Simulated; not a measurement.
**ClF₂GeH₃Si with the probe H2O: a probe moved round a molecule**

How does the energy of ClF₂GeH₃Si (SMILES [F][Ge]([F])([SiH3])[Cl]) with the probe H2O change over two coordinates at once? A grid of runs gives the map.

Computed with an electronic-structure code. Level: RKS PBE-D4/def2-SVPD.

## Step 1: The system as given

SMILES `[F][Ge]([F])([SiH3])[Cl]`, 8 atoms, charge 0, spin multiplicity 1.

Atoms are counted from 1 here; the program's logs count them from 0.

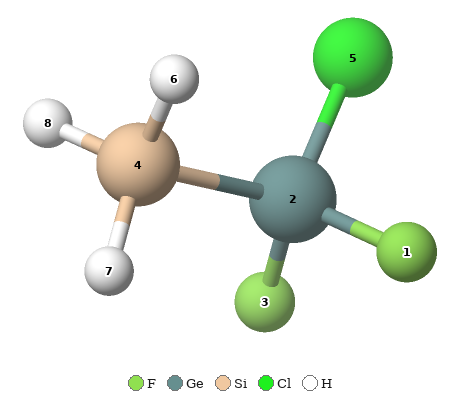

Start geometry, drawn with colours as in the key; atoms are numbered from 1 in the order of the file.

Coordinates:

```xyz
8
ClF2GeH3Si
F     1.57365   -0.57974    1.72807
Ge    1.07305    0.07322    0.16592
F     2.03706   -0.84095   -0.99702
Si   -1.28390   -0.17656   -0.21099
Cl    1.81008    2.11498    0.09515
H    -1.96972    0.60840    0.86316
H    -1.59222   -1.63895   -0.12766
H    -1.55601    0.38250   -1.57243
```

This geometry comes from a loose relaxation at PBE in a small basis, which is not shown.

## Step 2: Relaxing the molecule

input.yaml reads:

```yaml
crystal:
  periodic: [false, false, false]
  atoms:
    - { symbol: F, position_ang: [1.573651, -0.579744, 1.728068] }
    - { symbol: Ge, position_ang: [1.073049, 0.073221, 0.165917] }
    - { symbol: F, position_ang: [2.037059, -0.840951, -0.997016] }
    - { symbol: Si, position_ang: [-1.283896, -0.176562, -0.21099] }
    - { symbol: Cl, position_ang: [1.810083, 2.114983, 0.095151] }
    - { symbol: H, position_ang: [-1.969719, 0.608404, 0.863161] }
    - { symbol: H, position_ang: [-1.592221, -1.638951, -0.127658] }
    - { symbol: H, position_ang: [-1.556006, 0.382501, -1.572433] }
basis:
  gaussian: { orbitals: def2-SVPD }
hamiltonian:
  xc: pbe
  dispersion: d4
output:
  forces: true
relax:
  f_tol: 0.003
  max_steps: 120
```

Run with:

```sh
$ dft run input.yaml --threads 1 --pin off --max-ram 2560MiB --backend cpu --events-out ev --progress --plain --runs-dir out
```

Log:

```text
Warning: RAYON_NUM_THREADS=1 ignored (pool sized by the plan → 1); use --threads N
The last accepted step is kept in <dir> (removed where the run ends without a failure and the disk answers)
Engine: dft, aarch64-unknown-linux-gnu
Functional definition: PBE
  parameter kappa = 0.804
  parameter beta = 0.06672455060314922
  exchange = pbe_x(kappa = kappa, mu = beta*pi^2/3)
  correlation = pbe_c(beta = beta)
1475 factors; their error is unknown
mean field evaluation 1: about -82359.4495 eV, gradient 5.6e1 eV
mean field evaluation 2: about -82326.0829 eV, gradient 1.6e2 eV
mean field evaluation 4: about -82364.3504 eV, gradient 8.4e0 eV
mean field evaluation 8: about -82364.4935 eV, gradient 1.3e-1 eV
mean field evaluation 16: about -82364.4485 eV, gradient 1.0e-4 eV
mean field -82364.44853639 eV, -3026.8376550840 hartree, gradient 1.8e-5 eV, S^2 0.000000; 0 other end points of the search recorded, 0 dependent functions left out
the calculation of the forces begins
reference -82364.44859088 eV, -3026.8376570866 hartree; 42, 42 occupied and 117, 117 virtual orbitals, 1475 factors
relax step   1: F+E_penalty+E_count = -82364.65247352 eV  Δ(F+E_penalty+E_count) = +0.000e0 eV  max|allowed force component| = 7.924e-3 eV/Å  Δτ_max = 0.0000 Å  (28 SCF iters, accepted)
these checks for a lower state are left out or cut short: starts, cluster_reference, orbital_swaps, neighbouring_geometries, increment
1475 factors; their error is unknown
mean field -82364.44862106 eV, -3026.8376581956 hartree, gradient 1.2e-5 eV, S^2 0.000000; 0 other end points of the search recorded, 0 dependent functions left out
the calculation of the forces begins
reference -82364.44867556 eV, -3026.8376601983 hartree; 42, 42 occupied and 117, 117 virtual orbitals, 1475 factors
relax step   2: F+E_penalty+E_count = -82364.65251030 eV  Δ(F+E_penalty+E_count) = -3.678e-5 eV  max|allowed force component| = 1.264e-2 eV/Å  Δτ_max = 0.0047 Å  (30 SCF iters, accepted)
these checks for a lower state are left out or cut short: starts, cluster_reference, orbital_swaps, neighbouring_geometries, increment
1475 factors; their error is unknown
mean field evaluation 32: about -82364.4487 eV, gradient 1.2e-5 eV
mean field -82364.44873558 eV, -3026.8376624042 hartree, gradient 1.2e-5 eV, S^2 0.000000; 0 other end points of the search recorded, 0 dependent functions left out
the calculation of the forces begins
reference -82364.44879008 eV, -3026.8376644070 hartree; 42, 42 occupied and 117, 117 virtual orbitals, 1475 factors
relax step   3: F+E_penalty+E_count = -82364.65255723 eV  Δ(F+E_penalty+E_count) = -4.693e-5 eV  max|allowed force component| = 5.340e-3 eV/Å  Δτ_max = 0.0071 Å  (31 SCF iters, accepted)
these checks for a lower state are left out or cut short: starts, cluster_reference, orbital_swaps, neighbouring_geometries, increment
1475 factors; their error is unknown
mean field -82364.44877303 eV, -3026.8376637804 hartree, gradient 2.2e-5 eV, S^2 0.000000; 0 other end points of the search recorded, 0 dependent functions left out
the calculation of the forces begins
reference -82364.44882753 eV, -3026.8376657830 hartree; 42, 42 occupied and 117, 117 virtual orbitals, 1475 factors
relax step   4: F+E_penalty+E_count = -82364.65257348 eV  Δ(F+E_penalty+E_count) = -1.625e-5 eV  max|allowed force component| = 3.307e-3 eV/Å  Δτ_max = 0.0051 Å  (23 SCF iters, accepted)
these checks for a lower state are left out or cut short: starts, cluster_reference, orbital_swaps, neighbouring_geometries, increment
1475 factors; their error is unknown
mean field -82364.44877237 eV, -3026.8376637562 hartree, gradient 1.2e-5 eV, S^2 0.000000; 0 other end points of the search recorded, 0 dependent functions left out
the calculation of the forces begins
reference -82364.44882687 eV, -3026.8376657588 hartree; 42, 42 occupied and 117, 117 virtual orbitals, 1475 factors
relax step   5: F+E_penalty+E_count = -82364.65257397 eV  Δ(F+E_penalty+E_count) = -4.928e-7 eV  max|allowed force component| = 2.018e-3 eV/Å  Δτ_max = 0.0002 Å  (19 SCF iters, accepted)
1475 factors; their error is unknown
mean field -82364.44877237 eV, -3026.8376637562 hartree, gradient 1.6e-5 eV, S^2 0.000000; 1 other end points of the search recorded, 0 dependent functions left out
the calculation of the forces begins
reference -82364.44882687 eV, -3026.8376657588 hartree; 42, 42 occupied and 117, 117 virtual orbitals, 1475 factors
Total energy: -82364.65262847 eV, -3026.8451553295 hartree
Atom 0 at     1.567098    -0.578570     1.728074 Å, force     0.000394    -0.000595     0.000214 eV/Å
Atom 1 at     1.072544     0.078378     0.165263 Å, force    -0.000715     0.002018    -0.000418 eV/Å
Atom 2 at     2.030868    -0.839684    -0.999784 Å, force     0.000398    -0.000517     0.000038 eV/Å
Atom 3 at    -1.284202    -0.175750    -0.211132 Å, force     0.000377     0.000796    -0.000264 eV/Å
Atom 4 at     1.825233     2.114138     0.098323 Å, force    -0.000369    -0.000871     0.000108 eV/Å
Atom 5 at    -1.975100     0.605530     0.862324 Å, force     0.000044    -0.000076    -0.000010 eV/Å
Atom 6 at    -1.582818    -1.640003    -0.125557 Å, force    -0.000196    -0.000462     0.000089 eV/Å
Atom 7 at    -1.561624     0.378863    -1.573310 Å, force     0.000068    -0.000294     0.000241 eV/Å
Dipole moment:    -0.827165     0.038841    -0.144342 e Å
```

It took 50 s on 1 thread of Arm Neoverse V2, shared host; peak memory 0.23 GiB.

Along the way:

| step | energy from step 1 (eV) | largest force component (eV/Å) |
| --- | --- | --- |
| 1 | 0.0000 | 0.0079 |
| 2 | 0.0000 | 0.0126 |
| 3 | -0.0001 | 0.0053 |
| 4 | -0.0001 | 0.0033 |
| 5 | -0.0001 | 0.0020 |

Close pairs (by a distance rule), those that changed most:

| bond | before (Å) | after (Å) | change (Å) |
| --- | --- | --- | --- |
| Ge2–Cl5 | 2.172 | 2.171 | -0.000 |
| F1–Ge2 | 1.766 | 1.766 | +0.000 |
| Ge2–F3 | 1.766 | 1.766 | +0.000 |
| Ge2–Si4 | 2.400 | 2.400 | +0.000 |
| Si4–H6 | 1.497 | 1.497 | -0.000 |
| Si4–H7 | 1.497 | 1.497 | -0.000 |
| Si4–H8 | 1.497 | 1.497 | -0.000 |

## Step 3: Reference run: H₂O, relaxed

input.yaml reads:

```yaml
crystal:
  periodic: [false, false, false]
  atoms:
    - { symbol: H, position_ang: [-0.004442, 0.0, -0.009228] }
    - { symbol: O, position_ang: [-0.003186, 0.0, 0.962675] }
    - { symbol: H, position_ang: [0.937628, 0.0, 1.206553] }
basis:
  gaussian: { orbitals: def2-SVPD }
hamiltonian:
  xc: pbe
  dispersion: d4
output:
  forces: true
relax:
  f_tol: 0.003
  max_steps: 120
```

Run with:

```sh
$ dft run input.yaml --threads 1 --pin off --max-ram 2560MiB --backend cpu --events-out ev --progress --plain --runs-dir out
```

Log:

```text
Warning: RAYON_NUM_THREADS=1 ignored (pool sized by the plan → 1); use --threads N
[... 7 set-up lines as earlier in the session ...]
313 factors; their error is unknown
mean field evaluation 1: about -2070.7833 eV, gradient 5.5e1 eV
mean field evaluation 2: about -2043.9233 eV, gradient 1.3e2 eV
mean field evaluation 4: about -2076.1299 eV, gradient 6.8e-1 eV
mean field evaluation 8: about -2076.1182 eV, gradient 1.3e-1 eV
mean field -2076.11827441 eV, -76.2959393412 hartree, gradient 1.7e-5 eV, S^2 0.000000; 0 other end points of the search recorded, 0 dependent functions left out
the calculation of the forces begins
reference -2076.11830484 eV, -76.2959404595 hartree; 5, 5 occupied and 34, 34 virtual orbitals, 313 factors
relax step   1: F+E_penalty+E_count = -2076.12364083 eV  Δ(F+E_penalty+E_count) = +0.000e0 eV  max|allowed force component| = 2.038e-2 eV/Å  Δτ_max = 0.0000 Å  (23 SCF iters, accepted)
these checks for a lower state are left out or cut short: starts, cluster_reference, orbital_swaps, neighbouring_geometries, increment
313 factors; their error is unknown
mean field evaluation 16: about -2076.1308 eV, gradient 1.4e-1 eV
mean field -2076.11828518 eV, -76.2959397367 hartree, gradient 2.4e-5 eV, S^2 0.000000; 0 other end points of the search recorded, 0 dependent functions left out
the calculation of the forces begins
reference -2076.11831560 eV, -76.2959408549 hartree; 5, 5 occupied and 34, 34 virtual orbitals, 313 factors
relax step   2: F+E_penalty+E_count = -2076.12365244 eV  Δ(F+E_penalty+E_count) = -1.161e-5 eV  max|allowed force component| = 1.180e-2 eV/Å  Δτ_max = 0.0003 Å  (16 SCF iters, accepted)
these checks for a lower state are left out or cut short: starts, cluster_reference, orbital_swaps, neighbouring_geometries, increment
313 factors; their error is unknown
mean field -2076.11829027 eV, -76.2959399239 hartree, gradient 3.4e-5 eV, S^2 0.000000; 0 other end points of the search recorded, 0 dependent functions left out
the calculation of the forces begins
reference -2076.11832069 eV, -76.2959410419 hartree; 5, 5 occupied and 34, 34 virtual orbitals, 313 factors
relax step   3: F+E_penalty+E_count = -2076.12365866 eV  Δ(F+E_penalty+E_count) = -6.226e-6 eV  max|allowed force component| = 7.533e-4 eV/Å  Δτ_max = 0.0005 Å  (16 SCF iters, accepted)
313 factors; their error is unknown
mean field evaluation 32: about -2076.1308 eV, gradient 1.5e-1 eV
mean field -2076.11829027 eV, -76.2959399239 hartree, gradient 3.4e-5 eV, S^2 0.000000; 1 other end points of the search recorded, 0 dependent functions left out
the calculation of the forces begins
reference -2076.11832069 eV, -76.2959410419 hartree; 5, 5 occupied and 34, 34 virtual orbitals, 313 factors
Total energy: -2076.12368909 eV, -76.2961383267 hartree
Atom 0 at    -0.003664    -0.000000    -0.008914 Å, force    -0.000140     0.000000    -0.000753 eV/Å
Atom 1 at    -0.003854    -0.000000     0.963193 Å, force    -0.000555    -0.000000     0.000430 eV/Å
Atom 2 at     0.937518     0.000000     1.205721 Å, force     0.000694     0.000000     0.000324 eV/Å
Dipole moment:     0.302693    -0.000000    -0.234546 e Å
```

It took 1.2 s on 1 thread of Arm Neoverse V2, shared host; peak memory 0.079 GiB.

Along the way:

| step | energy from step 1 (eV) | largest force component (eV/Å) |
| --- | --- | --- |
| 1 | 0.0000 | 0.0204 |
| 2 | 0.0000 | 0.0118 |
| 3 | 0.0000 | 0.0008 |

Distances of close pairs at the start and the end, largest changes first:

| bond | before (Å) | after (Å) | change (Å) |
| --- | --- | --- | --- |
| O2–H3 | 0.972 | 0.972 | +0.000 |
| H1–O2 | 0.972 | 0.972 | +0.000 |

## Step 4: The grid

The probe is moved over a plane parallel to the molecule's main plane, 3.89 Å above it (x and y are the axes of that plane, centred on the molecule).

- x of the probe's H atom: 13 values from −4.68 to 4.68 Å
- y of the probe's H atom: 9 values from −3.12 to 3.12 Å

Nothing else is relaxed (molecule and probe rigid, the probe upright with H nearest the plane). Energies count from molecule and probe far apart, each relaxed in its own basis (no counterpoise correction). Points are written as (first, second).

The probe H2O moves over a plane: parallel to the molecule's main plane, 3.89 Å above it. The molecule is turned into the frame of its main axes, as the inputs below show.

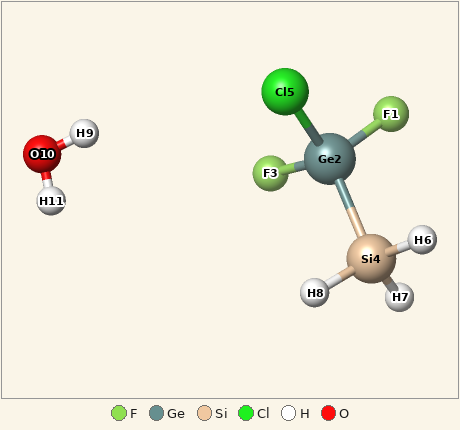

The geometry at (−2.34 Å, 3.12 Å).

Below, 3 of the grid's runs; all are launched alike.

(Continued in part 2 of 2.)
